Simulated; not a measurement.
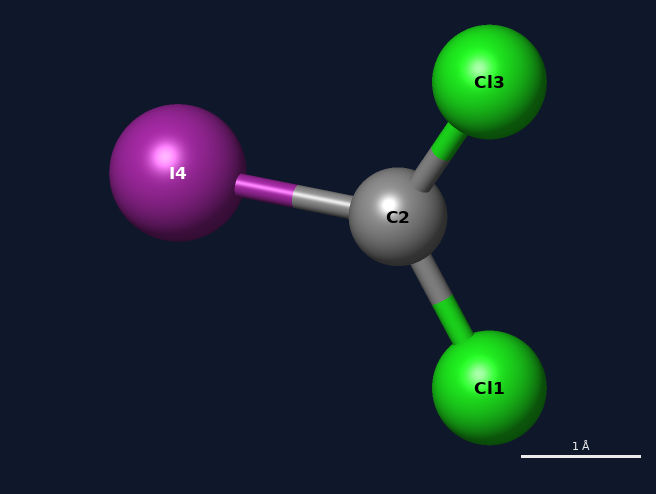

Atoms carry their numbers in the input. The species has charge +1 and is a spin singlet. The geometry was computed by an optimisation with PBE-D4/def2-SVP. No frequency run is at hand to confirm it as a minimum.

Estimate the angles Cl1–C2–Cl3, Cl1–C2–I4.

```tsv
angle	degrees
Cl1–C2–Cl3	118.8
Cl1–C2–I4	120.6
```

Cost: the run behind this (4 atoms in its input) needed 7 s of wall time on 2 threads of AMD EPYC 7R13. The host was shared, so the time is rough. The program was a development build.
